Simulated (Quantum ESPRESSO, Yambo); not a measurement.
# WSeS (2H monolayer (Janus)): G0W0 with Yambo, start to end, part 3 of 3

Aim: the G0W0 gap of WSeS (2H monolayer (Janus)) on PBE with spin-orbit coupling, step by step.

Quantum ESPRESSO 7.5 and Yambo 5.3.0; PBE and many-body steps on it, plane waves. Known limits of the many-body steps: not at the basis limit.

So far. Step 3 (Bands along the symmetry lines): The gap is 1.429 eV, as in the run before at this level. Step 4 (Empty states on the mesh, 6×6×1 mesh, 202 bands): On this mesh the gap is 1.429 eV.

## (6) Screening and self-energy, 6×6×1 mesh, 202 bands, screening to 108.8 eV

Now the one-shot GW correction: screening in the RPA, then the self-energy of the levels asked for.

This step: G0W0 on PBE with spin-orbit coupling, plane waves, norm-conserving pseudopotentials.

Input file gw3.in:

```
HF_and_locXC
gw0
dyson
ppa
em1d
rim_cut
rim_w
RandQpts= 3000000
RandGvec= 100 RL
CUTGeo= "slab z"
RandGvecW= 9 RL
EXXRLvcs= 104 Ry
VXCRLvcs= 416 Ry
Chimod= "HARTREE"
% BndsRnXp
 1 | 202 |
%
NGsBlkXp= 8 Ry
% LongDrXp
 1 | 1 | 0 |
%
% GbndRnge
 1 | 202 |
%
DysSolver= "n"
ExtendOut
PPAPntXp= 27.21138 eV
% QPkrange
 7 | 7 | 41 | 48 |
 1 | 1 | 41 | 48 |
%
```

Launch:

```bash
OMP_NUM_THREADS=1 mpirun -n 4 yambo -F gw3.in -J gw3 -C gw3 > gw3.log
```

The log of the run:

```text
 Yambo, version 5.3.0

 [02] CORE Variables Setup
 =========================

  [... cell, symmetries and grids as in the set-up ...]

  [02.05] Energies & Occupations
  ==============================

  [X] === General ===
  [X] Electronic Temperature                        :  0.000000  0.000000 [eV K]
  [X] Bosonic    Temperature                        :  0.000000  0.000000 [eV K]
  [X] Finite Temperature mode                       : no
  [X] El. density                                   :  0.30013E+24 [cm-3]
  [X] Fermi Level                                   :  1.764909 [eV]

  [X] === Gaps and Widths ===
  [X] Conduction Band Min                           :  1.428678 [eV]
  [X] Valence Band Max                              :  0.000000 [eV]
  [X] Filled Bands                                  :   44
  [X] Empty Bands                                   :   45  202
  [X] Direct Gap                                    :  1.428678 [eV]
  [X] Direct Gap localized at k                     :   7
  [X] Indirect Gap                                  :  1.428678 [eV]
  [X] Indirect Gap between kpts                     :   7   7
  [X] Last valence band width                       :  1.262127 [eV]
  [X] 1st conduction band width                     :  1.145629 [eV]

 [03] Transferred momenta grid and indexing
 ==========================================

 IBZ Q-points                                      :   7
 BZ  Q-points                                      :   36

 K/Q-points units:
 rlu = crystal or reduced units; cc = cartesian coordinates; iku = interal k-units

 Q [1]          [rlu]:  0.000000  0.000000  0.000000
 Q [2]          [rlu]: -0.21160E-16  0.16667       0.0000
 Q [3]          [rlu]: -0.42320E-16  0.33333       0.0000
 Q [4]          [rlu]:  0.63480E-16 -0.50000       0.0000
 Q [5]          [rlu]:  0.166667  0.166667  0.000000
 Q [6]          [rlu]:  0.166667  0.333333  0.000000
 Q [7]          [rlu]:  0.333333  0.333333  0.000000

 [04] Coloumb potential Random Integration (RIM)
 ===============================================

 Performing RIM of v_slab

  [04.01] RIM initialization
  ==========================

  * Diagonal components only detected *

  8 x (sBL volume)        :  0.055716 [a.u.]
  sBZ random points       :  3000000
  Points outside the sBZ  :  24001124
  RL volume               :  0.250724 [a.u.]
  Integrated volume       :  0.250712 [a.u.]

  [04.02] RIM integrals
  =====================

  Gamma point sphere radius             :  0.046191 [a.u.]
  Points outside the sphere             :  2398760
  [Int_sBZ(q=0) 1/q^2]*(Vol_sBZ)^(-1/3) =:  7.607695
                                 should be <:  7.795600

  Summary of Coulomb integrals for non-metallic bands |Q|[au] RIM/Bare

  Q [1] 0.100000E-4 0.975896 * Q [2] 0.196721 1.061107
  Q [5] 0.340731 1.039450 * Q [3] 0.393442 1.032006
  Q [6] 0.520475 1.019573 * Q [4] 0.590163 1.015582
  Q [7] 0.681461 1.011505
  Non-periodic chartesian directions : none
  Optical renormalization            :  30.23562 [au]
  Polarizability dimension           : length

 [05] Coloumb potential CutOffslab
 =================================

 Cut directionsZ
 Slab Cutoff:Z
 Symmetry test passed : yes

 [06] Dipoles
 ============

  [06.01] Setup: observables and procedures
  =========================================

  [WARNING] [x,Vnl] slows the Dipoles computation. To neglect it rename the ns.kb_pp file

 [07] Dynamic Dielectric Matrix (PPA)
 ====================================

 [WR./gw3//ndb.pp]---------------------------------------------------------------
  Brillouin Zone Q/K grids (IBZ/BZ)                :    7   36    7   36
  RL vectors                                       :  21345 [WF]
  Coulomb cutoff potential                         : slab z
  Electronic Temperature                           :  0.000000 [K]
  Bosonic    Temperature                           :  0.000000 [K]
  PPA    diel. fun.  energies                      : Perdew, Burke & Ernzerhof(X)+Perdew, Burke & Ernzerhof(C)
  wavefunctions                                    : Perdew, Burke & Ernzerhof(X)+Perdew, Burke & Ernzerhof(C)
  Global Gauge                                     : length
  X matrix size                                    :   393
  X band range                                     :    1  202
  X e/h energy range                               : -1.000000 -1.000000 [eV]
  X Time ordering                                  : R
  X Hxc Kernel                                     : HARTREE
  X Drude frequency                                :  0.000000  0.000000
  X poles                                          :  100.0000 [o/o]
  RL vectors in the sum                            :  21345
  [r,Vnl] included                                 : yes
  Field direction                                  :  0.707107E-5  0.707107E-5   0.00000
  BZ energy Double Grid                            : no
  BZ energy DbGd points                            : 0
  BZ Q point size factor                           : -1.000000
  X Optical Averaged directions                    : none

 [08] Local Exchange-Correlation + Non-Local Fock
 ================================================

 [VXC] Plane waves :  141497
 [EXS] Plane waves :  17607

 QP @ state[ 1 ] K range:  1  1
 QP @ state[ 1 ] b range:   41   48
 QP @ state[ 2 ] K range:   7   7
 QP @ state[ 2 ] b range:   41   48

 [xc] Functional : Perdew, Burke & Ernzerhof(X)+Perdew, Burke & Ernzerhof(C)
 [xc] LIBXC used to calculate xc functional
  PP Number of Atomic Species                      :  3
  NLCC RL compoments                               :  141497
  PP Number of Atomic Species                      :  3
  NLCC RL compoments                               :  141497

 [xc] E_xc :  -35.18022 [Ha]
      E_xc :  -70.36044 [Ry]

  Local XC kind (lXC) : Perdew, Burke & Ernzerhof(X)+Perdew, Burke & Ernzerhof(C)
  Non-Local XC kind (nlXC) : Hartree-Fock

  Corrections @ K [1] :  [eV]
 <41|nlXC|41> = -17.16237 -0.36642E-17 <41|lXC|41> = -15.80909  0.19332E-17
 <42|nlXC|42> = -17.16237  0.84789E-17 <42|lXC|42> = -15.80909 -0.24201E-17
 <43|nlXC|43> = -15.15842  0.83342E-17 <43|lXC|43> = -14.39049 -0.94408E-16
 <44|nlXC|44> = -15.15840 -0.33368E-19 <44|lXC|44> = -14.39048  0.000000
 <45|nlXC|45> = -11.04481 -0.52677E-17 <45|lXC|45> = -15.49227 -0.16226E-16
 <46|nlXC|46> = -11.04482 -0.28631E-17 <46|lXC|46> = -15.49227  0.28028E-16
 <47|nlXC|47> = -10.91484 -0.17293E-19 <47|lXC|47> = -15.30504  0.86412E-17
 <48|nlXC|48> = -10.91484 -0.17882E-17 <48|lXC|48> = -15.30504  0.19275E-16

  Corrections @ K [7] :  [eV]
 <41|nlXC|41> = -17.56696  0.93514E-19 <41|lXC|41> = -14.59966 -0.94408E-16
 <42|nlXC|42> = -17.46911 -0.55650E-17 <42|lXC|42> = -14.53730 -0.18882E-15
 <43|nlXC|43> = -15.97813 -0.49440E-17 <43|lXC|43> = -15.42906  0.44254E-17
 <44|nlXC|44> = -15.10451  0.81922E-17 <44|lXC|44> = -14.93043 -0.16521E-15
 <45|nlXC|45> = -11.89589  0.30724E-17 <45|lXC|45> = -16.21787 -0.94408E-16
 <46|nlXC|46> = -12.07028 -0.77860E-18 <46|lXC|46> = -16.24927  0.94408E-16
 <47|nlXC|47> = -9.558684  0.11407E-17 <47|lXC|47> = -14.45031  0.70806E-16
 <48|nlXC|48> = -9.978463 -0.21898E-17 <48|lXC|48> = -14.87455  0.000000

  [08.01] Hartree-Fock occupations report
  =======================================

  [Hartree-Fock] === General ===
  [Hartree-Fock] Electronic Temperature             :  0.000000  0.000000 [eV K]
  [Hartree-Fock] Bosonic    Temperature             :  0.000000  0.000000 [eV K]
  [Hartree-Fock] Finite Temperature mode            : no
  [Hartree-Fock] El. density                        :  0.30013E+24 [cm-3]
  [Hartree-Fock] Fermi Level                        :  1.764909 [eV]

  [Hartree-Fock] === Gaps and Widths ===
  [Hartree-Fock] Conduction Band Min                :  1.475242 [eV]
  [Hartree-Fock] Valence Band Max                   : -0.174082 [eV]
  [Hartree-Fock] Filled Bands                       :   44
  [Hartree-Fock] Empty Bands                        :   45  202
  [Hartree-Fock] Direct Gap                         :  2.284216 [eV]
  [Hartree-Fock] Direct Gap localized at k          :   5
  [Hartree-Fock] Indirect Gap                       :  1.649324 [eV]
  [Hartree-Fock] Indirect Gap between kpts          :   7   5
  [Hartree-Fock] Last valence band width            :  1.088045 [eV]
  [Hartree-Fock] 1st conduction band width          :  5.546516 [eV]

 [09] Dyson equation: Newton solver
 ==================================

  [09.01] RIM-W interpolation
  ===========================

  [WARNING] RIM-W works only for 2D semiconductors with slab cutoff
  Found compatible q grid: 2D
  q_min[ 1 ]:  0.16667      0.13640E-11   0.0000     [rlu]
   0.166667  0.083333  0.000000 [iku]
  q_min[ 2 ]:  0.21160E-16  0.16667       0.0000     [rlu]
   0.11833E-10  0.16667       0.0000     [iku]
  G-vectors :   9
  G-vectors loaded:   63
  Number of interpolated frequencies:  2

  Evaluating coefficients q = 0
  Evaluating coefficients q = 0

  [09.02] RIM-W integrals
  =======================

  8 x (sBL volume)        :  0.055716 [a.u.]
  sBZ random points       :  3000000
  Points outside the sBZ  :  24001124
  RL volume               :  0.250724 [a.u.]
  Integrated volume       :  0.250712 [a.u.]

  [09.03] RIM integrals
  =====================

  Comparison between head Wc = W - v averages: < Wc > [au] RIM-W/RIM

   < -Wc [Q = 1] > 0.420445E-1 0.622770E-4 * < -Wc [Q = 2] > 0.005386 0.005178
   < -Wc [Q = 3] > 0.940688E-3 0.922127E-3 * < -Wc [Q = 4] > 0.317689E-3 0.314307E-3
   < -Wc [Q = 5] > 0.001370 0.001336 * < -Wc [Q = 6] > 0.448612E-3 0.443456E-3
   < -Wc [Q = 7] > 0.214109E-3 0.212646E-3

  Comparison between head Wc = W - v averages: < Wc > [au] RIM-W/RIM

   < -Wc [G = 1,G`=0] > 0.420445E-1 0.622770E-4 * < -Wc [G = 2,G`=0] >-0.002784 0.000000
   < -Wc [G = 3,G`=0] >-0.002784 0.000000 * < -Wc [G = 4,G`=0] > 0.221560E-4  0.00000
   < -Wc [G = 5,G`=0] > 0.221580E-4  0.00000 * < -Wc [G = 6,G`=0] > 0.170872E-3  0.00000
   < -Wc [G = 7,G`=0] > 0.170872E-3  0.00000 * < -Wc [G = 8,G`=0] >-0.320899E-4  0.00000
   < -Wc [G = 9,G`=0] >-0.320904E-4  0.00000

 [10] G0W0 (W PPA)
 =================

 [  GW  ] Bands range     :    1  202
 [GW/PPA] G damping       :  0.100000 [eV]

 QP @ state[ 1 ] K range:  1  1
 QP @ state[ 1 ] b range:   41   48
 QP @ state[ 2 ] K range:   7   7
 QP @ state[ 2 ] b range:   41   48

  Sc/G bands                                       :    1  202
  Sc/G damping                                     :  0.100000 ev
  Sc bands terminator                              : no
  Sx RL components                                 :  17607

  QP @ state[ 1 ] K range                          :  1  1
  QP @ state[ 1 ] b range                          :   41   48
  QP @ state[ 2 ] K range                          :   7   7
  QP @ state[ 2 ] b range                          :   41   48
  GF energies kind                                 : Perdew, Burke & Ernzerhof(X)+Perdew, Burke & Ernzerhof(C)
  GF WF`s kind                                     : Perdew, Burke & Ernzerhof(X)+Perdew, Burke & Ernzerhof(C)
  Xs energies kind                                 : Perdew, Burke & Ernzerhof(X)+Perdew, Burke & Ernzerhof(C)
  Xs WF`s kind                                     : Perdew, Burke & Ernzerhof(X)+Perdew, Burke & Ernzerhof(C)

 [14] Game Over & Game summary
```

This step gave:

```yaml
g0w0_gap_on_the_points_computed: 2.405 eV
starting_gap_on_the_mesh: 1.429 eV
k_of_the_valence_top: 0.3333, 0.3333, 0
k_of_the_conduction_bottom: 0.3333, 0.3333, 0
least_direct_g0w0_gap_on_the_computed_points: 2.405 eV
z_at_the_valence_top: 0.7545
z_at_the_conduction_bottom: 0.7501
```

The gap on the mesh goes from 1.43 eV to 2.40 eV, a correction of +0.98 eV.

Limits: finite bands, cutoff and mesh. v1 is the top filled band, c1 the lowest empty one. Levels before and after the correction, in eV, zero at the valence-band top of each column:

|  | conduction bottom | valence top |
| --- | --- | --- |
| Kohn-Sham | 1.43 | 0.00 |
| G0W0 | 2.40 | 0.00 |

|  | level | energy (eV) |
| --- | --- | --- |
| Kohn-Sham | (0.333 0.333 0) v4 | -2.592 |
| Kohn-Sham | (0.333 0.333 0) v3 | -2.521 |
| Kohn-Sham | (0.333 0.333 0) v2 | -0.443 |
| Kohn-Sham | (0.333 0.333 0) v1 | 0.000 |
| Kohn-Sham | (0.333 0.333 0) c1 | 1.429 |
| Kohn-Sham | (0.333 0.333 0) c2 | 1.460 |
| Kohn-Sham | (0.333 0.333 0) c3 | 2.861 |
| Kohn-Sham | (0.333 0.333 0) c4 | 2.865 |
| G0W0 | (0.333 0.333 0) v4 | -3.065 |
| G0W0 | (0.333 0.333 0) v3 | -3.003 |
| G0W0 | (0.333 0.333 0) v2 | -0.403 |
| G0W0 | (0.333 0.333 0) v1 | 0.000 |
| G0W0 | (0.333 0.333 0) c1 | 2.405 |
| G0W0 | (0.333 0.333 0) c2 | 2.428 |
| G0W0 | (0.333 0.333 0) c3 | 3.752 |
| G0W0 | (0.333 0.333 0) c4 | 3.783 |

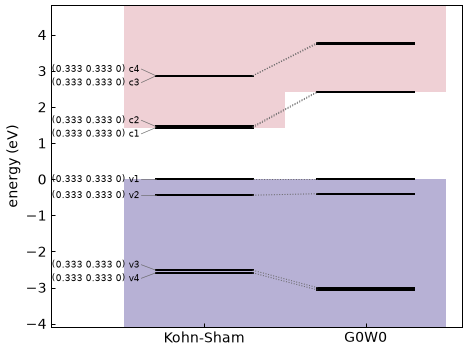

Levels before and after the correction. Shaded: valence and conduction bands.

## (7) Where the time went

Times are wall times on the hardware named with each run, good to a factor of about two.

| step | time | memory (GiB) |
| --- | --- | --- |
| ground state | 4.5 min | 2.2 |
| bands along the symmetry lines | 97 s | 1.2 |
| empty states on the mesh | 3.7 min | 2.8 |

## (8) What came out

| Item | Value |
| --- | --- |
| PBE gap | 1.43 eV, direct |
| G0W0 gap on the mesh | 2.40 eV |
| GW settings | 6×6×1 mesh, 202 bands, screening to 108.8 eV, Godby-Needs plasmon pole |
| known limits | not at the basis limit |

**Reading.** G0W0 moves the gap on the mesh from 1.43 eV to 2.40 eV (+0.98 eV), with Z of 0.75 and 0.75 at the edges. Only 2 of the mesh's irreducible points were corrected, so a valley elsewhere could overtake. The dearest step here is «screening and self-energy». Against experiment, by G0W0@PBE: the direct gap of 2.40 eV lies +0.56 eV from the measured 1.84 eV (exciton, 300 K, 2024). An exciton line or allowed optical edge lies below the quasiparticle gap by the binding energy; a forbidden edge can push the onset above it. The computed sheet is free-standing; a substrate or cover screens it further and lowers both gap and binding, while the exciton line moves little. The calculation has static nuclei and no excitons; a measured gap holds zero-point and thermal motion, which mostly lowers it. Bands and cutoff are finite, so the gap is not at the basis limit. The miss can reach some tenths of an eV and take either sign; the mesh is an error of its own. In the G0W0 run levels were corrected at 2 k points alone, so a gap called «on the mesh» is the least over those, and an edge elsewhere would be missed.

[Paths, hosts, dates, memory and timing lines, banners, echoed tables and standing remarks are left out of the program output.]

[Logs are printed without paths, hosts, clocks, repeated set-up lines and the standing remarks that a program may print on its own settings, such as how far it seeks lower states.]

[Runs of the session that timed out or met a known fault of the program may be left out.]

[Hosts, paths, dates, database ids (printed as entryN), source tags and the programs' standing remarks are cut or masked in the printed files.]
